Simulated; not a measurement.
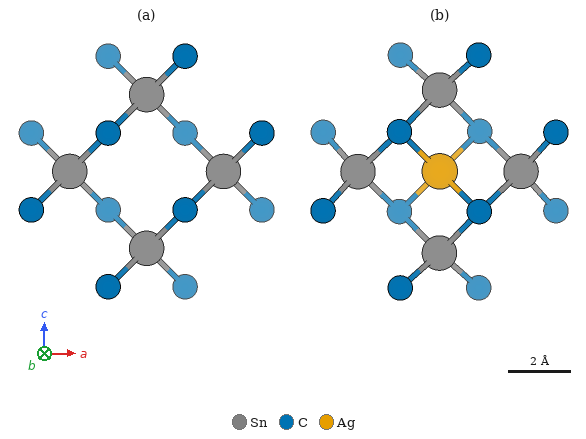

Left: perfect SnC. Right: the same region with one point defect, after relaxing the atoms in a supercell of 64 sites. The picture is a ball-and-stick view of the atoms within 4.6 Å of one point, in a slice 5.0 Å thick across the line of sight, seen along the b axis.

These are results of DFT, PBEsol, PAW, plane waves, not measurements. (plane-wave cutoff 420 eV; k-point mesh 1 × 1 × 1; mesh shifted by (0.25, 0.25, 0.25); no spin polarisation) Fermi-Dirac smearing of 0.01 eV. A uniform background neutralises the charged cell. The axes drawn are those of the host's conventional cell.

Which defect is it?

An extra silver atom is put between the host's atoms (an interstitial).

The charge state of the cell is +1.

What does the relaxation do around it?

The Ag atom starts at a place that has, in the undisturbed host, about 4 C at 2.18 Å, 6 Sn at 2.51 to 2.52 Å around it and ends with 4 C at 2.27 Å, 6 Sn at 2.66 to 2.68 Å. Of the host's atoms, a tin atom moves furthest from its site, by 0.15 Å.

Limits of the set-up: the cell is charged, on a uniform background, and energies carry no finite-size correction.

Cost: the PBEsol relaxation behind this (65 atoms in its input) took 4.8 s of wall time on one NVIDIA GB200 GPU, with 8 threads of Arm Neoverse V2. Command: `dft run in.yaml --threads 8 --pin off --max-ram 118750MiB --runs-dir r --events-out ev --progress --plain --backend cuda --devices 0, --max-vram 170GiB`. The machine was shared with other jobs. The program was a development build.
